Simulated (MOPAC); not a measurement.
**Geometry relaxation of CH3FO2Si (part 1 of 2)**

CH3FO2Si, SMILES O[SiH]1OC1F, computed with PM6-D3H4, closed shell, dispersion D3H4, COSMO solvent thf (MOPAC 23.2.5).

The geometry comes from this level: GFN2-xTB.

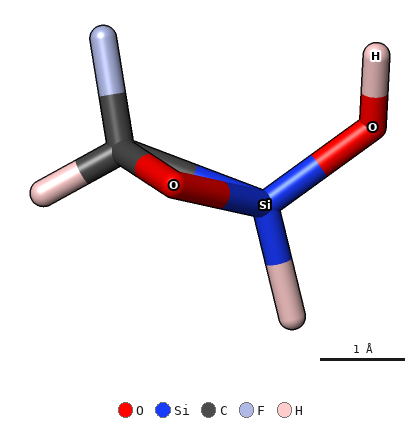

Figure 1. The input geometry (stick view, seen on its broad side).

Input (mopac_ase.py):
```python
from ase.calculators.mopac import MOPAC
from ase.optimize import BFGS
from ase import Atoms

mol = Atoms(
    ['O', 'Si', 'O', 'C', 'F', 'H', 'H', 'H'],
    positions=[
        [-0.409560, 1.439840, 1.182520],
        [0.548620, 0.422500, 0.389750],
        [0.193510, -1.193370, 0.394490],
        [-0.056290, -0.706790, -0.946620],
        [-1.384160, -0.748170, -1.252810],
        [-1.307950, 1.214140, 1.425200],
        [1.916150, 0.826530, 0.505400],
        [0.499660, -1.254690, -1.697920],
    ],
)
calc = MOPAC(label="job", method="PM6-D3H4", task="1SCF GRADIENTS EPS=7.43 THREADS=1 AUX(PRECISION=6)")
mol.calc = calc
opt = BFGS(mol, trajectory="opt.traj")
done = opt.run(fmax=0.05, steps=80)
print("converged:", done)
energy = mol.get_potential_energy()
print(f"heat of formation: {energy:.6f} eV")
print("dipole (e A):", mol.get_dipole_moment().round(4))
print("heat of formation (kcal/mol): %.4f" % (calc.get_final_heat_of_formation() / 0.0433641153))
print("final positions (A):")
for atom in mol:
    print(f"{atom.symbol:2s} {atom.x:11.6f} {atom.y:11.6f} {atom.z:11.6f}")
```

Run as:
```bash
export ASE_MOPAC_COMMAND="mopac PREFIX.mop > /dev/null 2>&1"
python mopac_ase.py
```

Log:
```
Step          Energy          fmax
BFGS:    0        -6.766810        2.727517
BFGS:    1        -6.901043        1.057899
BFGS:    2        -6.946429        0.706426
BFGS:    3        -6.990081        0.608649
BFGS:    4        -7.025313        0.704714
BFGS:    5        -7.061484        0.684796
BFGS:    6        -7.099731        0.610590
BFGS:    7        -7.138957        0.686301
BFGS:    8        -7.173553        0.682234
BFGS:    9        -7.200092        0.600052
BFGS:   10        -7.212531        0.418560
BFGS:   11        -7.228644        0.427743
BFGS:   12        -7.241813        0.478576
BFGS:   13        -7.256326        0.462126
BFGS:   14        -7.262792        0.336633
BFGS:   15        -7.271604        0.237303
BFGS:   16        -7.276748        0.244564
BFGS:   17        -7.280855        0.235613
BFGS:   18        -7.283542        0.196114
BFGS:   19        -7.287284        0.200746
BFGS:   20        -7.290642        0.183666
BFGS:   21        -7.294282        0.177073
BFGS:   22        -7.297113        0.154845
BFGS:   23        -7.298760        0.108298
BFGS:   24        -7.300122        0.110944
BFGS:   25        -7.301054        0.094109
BFGS:   26        -7.301974        0.079640
BFGS:   27        -7.301870        0.052314
BFGS:   28        -7.302010        0.043267
converged: True
heat of formation: -7.302010 eV
dipole (e A): [0.0364 0.9775 0.2669]
heat of formation (kcal/mol): -168.3883
final positions (A):
O    -0.500559    1.288714    1.163143
Si    0.437006    0.324167    0.437798
O     0.313495   -1.359135    0.304606
C    -0.043185   -0.693352   -1.028732
F    -1.341606   -1.021476   -1.213106
H    -1.163695    1.771666    1.592159
H     1.754490    0.831361    0.591020
H     0.544033   -1.141956   -1.846879
```

Trajectory as extended XYZ (Å, eV, eV/Å), 29 frames, from step=0 to step=28:
```
8
Properties=species:S:1:pos:R:3:forces:R:3 step=0 energy=-6.76681
O    -0.4096    1.4398    1.1825   -0.2210  -0.3670  -0.1283
Si    0.5486    0.4225    0.3897    1.0744   1.1990  -0.1924
O     0.1935   -1.1934    0.3945   -0.3826  -2.2707   1.4617
C    -0.0563   -0.7068   -0.9466   -0.2765   1.5209  -1.7046
F    -1.3842   -0.7482   -1.2528    0.2927  -0.3549   0.4580
H    -1.3079    1.2141    1.4252   -0.4342   0.6773   0.4483
H     1.9162    0.8265    0.5054   -0.1633   0.0568   0.0315
H     0.4997   -1.2547   -1.6979    0.1105  -0.4614  -0.3743
8
Properties=species:S:1:pos:R:3:forces:R:3 step=1 energy=-6.90104
O    -0.4127    1.4346    1.1807   -0.2224  -0.3189  -0.1241
Si    0.5640    0.4396    0.3870    0.0729  -0.9664  -0.4242
O     0.1880   -1.2258    0.4154   -0.1678   0.0389   0.0116
C    -0.0602   -0.6851   -0.9710    0.3767   0.9483   0.0776
F    -1.3800   -0.7532   -1.2463    0.0235  -0.2765   0.3041
H    -1.3142    1.2238    1.4316   -0.2988   0.6543   0.3921
H     1.9138    0.8273    0.5059    0.1614   0.2213   0.0499
H     0.5012   -1.2613   -1.7033    0.0545  -0.3011  -0.2870
8
Properties=species:S:1:pos:R:3:forces:R:3 step=2 energy=-6.94643
O    -0.4170    1.4283    1.1783   -0.0561  -0.4821  -0.2612
Si    0.5687    0.4284    0.3797   -0.1353  -0.5216   0.1196
O     0.1841   -1.2328    0.4204   -0.0888   0.2439  -0.1964
C    -0.0552   -0.6650   -0.9754    0.1926   0.2401  -0.1627
F    -1.3786   -0.7588   -1.2399    0.1716  -0.1714   0.2782
H    -1.3203    1.2364    1.4393   -0.1785   0.6016   0.3243
H     1.9158    0.8310    0.5067    0.1434   0.1720   0.0163
H     0.5025   -1.2676   -1.7090   -0.0489  -0.0825  -0.1181
8
Properties=species:S:1:pos:R:3:forces:R:3 step=3 energy=-6.99008
O    -0.4216    1.4106    1.1694   -0.0778  -0.5440  -0.2617
Si    0.5710    0.4116    0.3782   -0.1303  -0.0108   0.5020
O     0.1783   -1.2370    0.4224    0.0209   0.2618  -0.3219
C    -0.0480   -0.6426   -0.9876    0.0727  -0.4100  -0.2711
F    -1.3723   -0.7677   -1.2274    0.1503  -0.0509   0.1665
H    -1.3300    1.2620    1.4538    0.0465   0.5586   0.2141
H     1.9203    0.8379    0.5078    0.0106   0.0794  -0.0086
H     0.5022   -1.2748   -1.7167   -0.0929   0.1160  -0.0192
8
Properties=species:S:1:pos:R:3:forces:R:3 step=4 energy=-7.02531
O    -0.4287    1.3836    1.1567   -0.1993  -0.4730  -0.1457
Si    0.5724    0.3955    0.3850   -0.0888   0.3222   0.5067
O     0.1731   -1.2381    0.4193    0.1452   0.0985  -0.3294
C    -0.0392   -0.6273   -1.0042   -0.0096  -0.6949  -0.1169
F    -1.3643   -0.7773   -1.2124    0.0769   0.0497   0.0215
H    -1.3381    1.2976    1.4719    0.2673   0.5054   0.0983
H     1.9242    0.8460    0.5087   -0.1289  -0.0082  -0.0030
H     0.5006   -1.2799   -1.7250   -0.0629   0.2004  -0.0316
8
Properties=species:S:1:pos:R:3:forces:R:3 step=5 energy=-7.06148
O    -0.4413    1.3483    1.1423   -0.3068  -0.3076   0.0290
Si    0.5728    0.3826    0.3977   -0.0811   0.4642   0.2345
O     0.1707   -1.2384    0.4106    0.2685  -0.1722  -0.2518
C    -0.0295   -0.6214   -1.0202   -0.0378  -0.6546   0.1975
F    -1.3557   -0.7865   -1.1971   -0.0256   0.1158  -0.1287
H    -1.3412    1.3438    1.4923    0.4161   0.4357  -0.0091
H     1.9256    0.8541    0.5099   -0.2379  -0.0698   0.0281
H     0.4985   -1.2825   -1.7354    0.0045   0.1884  -0.0995
8
Properties=species:S:1:pos:R:3:forces:R:3 step=6 energy=-7.09973
O    -0.4588    1.3111    1.1303   -0.3279  -0.0912   0.1866
Si    0.5709    0.3769    0.4115   -0.1059   0.3783  -0.1400
O     0.1739   -1.2412    0.3973    0.3611  -0.4096  -0.1205
C    -0.0204   -0.6269   -1.0282   -0.0366  -0.4038   0.4566
F    -1.3489   -0.7927   -1.1859   -0.1082   0.1288  -0.2277
H    -1.3361    1.3942    1.5105    0.4345   0.3542  -0.0680
H     1.9226    0.8604    0.5117   -0.2866  -0.0803   0.0724
H     0.4970   -1.2818   -1.7471    0.0696   0.1234  -0.1594
8
Properties=species:S:1:pos:R:3:forces:R:3 step=7 energy=-7.13896
O    -0.4835    1.2708    1.1218   -0.2642   0.1540   0.3081
Si    0.5648    0.3784    0.4237   -0.1395   0.0544  -0.4958
O     0.1858   -1.2502    0.3790    0.4134  -0.5439   0.0650
C    -0.0119   -0.6441   -1.0252   -0.0252  -0.0254   0.4986
F    -1.3444   -0.7959   -1.1799   -0.1493   0.0844  -0.2507
H    -1.3209    1.4534    1.5275    0.3363   0.2703  -0.0775
H     1.9133    0.8651    0.5152   -0.2785  -0.0383   0.1205
H     0.4967   -1.2774   -1.7621    0.1070   0.0444  -0.1682
8
Properties=species:S:1:pos:R:3:forces:R:3 step=8 energy=-7.17355
O    -0.5086    1.2403    1.1209   -0.0624   0.2975   0.2886
Si    0.5552    0.3830    0.4271   -0.2021  -0.3085  -0.5739
O     0.2056   -1.2663    0.3629    0.3962  -0.4924   0.2373
C    -0.0063   -0.6655   -1.0128   -0.0386   0.2580   0.2014
F    -1.3435   -0.7956   -1.1810   -0.0954  -0.0007  -0.1753
H    -1.2996    1.5072    1.5389    0.1470   0.2099  -0.0241
H     1.8992    0.8677    0.5204   -0.2319   0.0225   0.1412
H     0.4979   -1.2708   -1.7765    0.0872   0.0137  -0.0952
8
Properties=species:S:1:pos:R:3:forces:R:3 step=9 energy=-7.20009
O    -0.5248    1.2256    1.1249    0.1505   0.2989   0.1661
Si    0.5449    0.3822    0.4219   -0.2396  -0.4335  -0.3388
O     0.2256   -1.2847    0.3566    0.3239  -0.2836   0.2255
C    -0.0044   -0.6775   -1.0038   -0.0653   0.2570  -0.1138
F    -1.3439   -0.7952   -1.1848   -0.0168  -0.0751  -0.0801
H    -1.2829    1.5452    1.5456    0.0186   0.1664   0.0276
H     1.8858    0.8696    0.5261   -0.2182   0.0385   0.1217
H     0.4998   -1.2652   -1.7864    0.0470   0.0314  -0.0083
8
Properties=species:S:1:pos:R:3:forces:R:3 step=10 energy=-7.21253
O    -0.5362    1.2161    1.1304    0.2572   0.2779   0.0575
Si    0.5309    0.3738    0.4130   -0.2000  -0.3589   0.0799
O     0.2499   -1.3071    0.3550    0.2000   0.0084   0.0500
C    -0.0042   -0.6840   -1.0007   -0.0770   0.0833  -0.3234
F    -1.3436   -0.7969   -1.1888    0.0266  -0.1500   0.0005
H    -1.2677    1.5853    1.5533    0.0231   0.0783   0.0118
H     1.8689    0.8722    0.5336   -0.2475   0.0103   0.0750
H     0.5021   -1.2593   -1.7957    0.0176   0.0509   0.0488
8
Properties=species:S:1:pos:R:3:forces:R:3 step=11 energy=-7.22864
O    -0.5364    1.2208    1.1368    0.3654   0.1466  -0.0824
Si    0.5189    0.3636    0.4077   -0.1334  -0.1478   0.3786
O     0.2684   -1.3204    0.3563    0.0657   0.1383  -0.1110
C    -0.0068   -0.6867   -1.0034   -0.0441  -0.0106  -0.3269
F    -1.3442   -0.7999   -1.1931    0.0095  -0.2100   0.0428
H    -1.2578    1.6043    1.5553   -0.0283   0.0798   0.0460
H     1.8537    0.8728    0.5394   -0.2582  -0.0227   0.0349
H     0.5041   -1.2546   -1.7990    0.0234   0.0264   0.0182
8
Properties=species:S:1:pos:R:3:forces:R:3 step=12 energy=-7.24181
O    -0.5341    1.2200    1.1395    0.2089   0.2001  -0.0260
Si    0.5041    0.3480    0.4100   -0.0331   0.0288   0.4766
O     0.2895   -1.3346    0.3534   -0.0478   0.1892  -0.2529
C    -0.0076   -0.6874   -1.0126   -0.0262  -0.0693  -0.1724
F    -1.3436   -0.8090   -1.1941    0.0009  -0.2488   0.0449
H    -1.2475    1.6384    1.5632    0.1131  -0.0465  -0.0473
H     1.8322    0.8748    0.5467   -0.2528  -0.0619   0.0118
H     0.5070   -1.2503   -1.8061    0.0370   0.0083  -0.0345
8
Properties=species:S:1:pos:R:3:forces:R:3 step=13 energy=-7.25633
O    -0.5176    1.2425    1.1473    0.1741   0.0086  -0.1076
Si    0.4888    0.3335    0.4173    0.0524   0.2382   0.3925
O     0.3082   -1.3414    0.3508   -0.1878   0.0867  -0.3197
C    -0.0133   -0.6870   -1.0233    0.0362  -0.0098   0.0727
F    -1.3461   -0.8213   -1.1992   -0.0063  -0.2834   0.0535
H    -1.2373    1.6471    1.5613    0.0270   0.0449   0.0303
H     1.8060    0.8724    0.5536   -0.1453  -0.0679   0.0014
H     0.5113   -1.2458   -1.8078    0.0497  -0.0172  -0.1230
8
Properties=species:S:1:pos:R:3:forces:R:3 step=14 energy=-7.26279
O    -0.5112    1.2454    1.1472   -0.0524   0.1151   0.0437
Si    0.4807    0.3262    0.4290    0.0659   0.1723   0.1166
O     0.3165   -1.3458    0.3414   -0.2059  -0.0042  -0.2663
C    -0.0130   -0.6861   -1.0292    0.0449   0.0135   0.1830
F    -1.3458   -0.8347   -1.1981    0.0298  -0.2653   0.0391
H    -1.2301    1.6669    1.5660    0.1303  -0.0170  -0.0357
H     1.7885    0.8721    0.5582   -0.0406  -0.0459   0.0235
H     0.5143   -1.2440   -1.8146    0.0280   0.0314  -0.1041
8
Properties=species:S:1:pos:R:3:forces:R:3 step=15 energy=-7.27160
O    -0.5060    1.2527    1.1488   -0.1193   0.1207   0.0994
Si    0.4761    0.3248    0.4396    0.0202   0.0461  -0.1301
O     0.3178   -1.3477    0.3297   -0.1781  -0.0788  -0.1356
C    -0.0127   -0.6859   -1.0297    0.0501   0.0220   0.1523
F    -1.3452   -0.8493   -1.1972    0.0500  -0.2277   0.0308
H    -1.2226    1.6767    1.5671    0.0938   0.0191  -0.0154
H     1.7757    0.8704    0.5618    0.0867  -0.0015   0.0498
H     0.5169   -1.2415   -1.8201   -0.0034   0.1000  -0.0512
8
Properties=species:S:1:pos:R:3:forces:R:3 step=16 energy=-7.27675
O    -0.5060    1.2567    1.1511   -0.1213   0.1198   0.1207
Si    0.4713    0.3239    0.4463   -0.0281  -0.0530  -0.2371
O     0.3177   -1.3526    0.3168   -0.1245  -0.0876   0.0127
C    -0.0109   -0.6872   -1.0281    0.0229   0.0004   0.0381
F    -1.3432   -0.8657   -1.1954    0.0463  -0.1852   0.0164
H    -1.2135    1.6919    1.5698    0.0594   0.0290  -0.0072
H     1.7658    0.8697    0.5663    0.1626   0.0231   0.0629
H     0.5188   -1.2368   -1.8268   -0.0172   0.1536  -0.0064
```

The MOPAC run behind this (8 atoms in its input) needed 1.3 s of wall time on one thread of AMD EPYC 9R45 (Zen 5). The host was shared, so the time is rough.
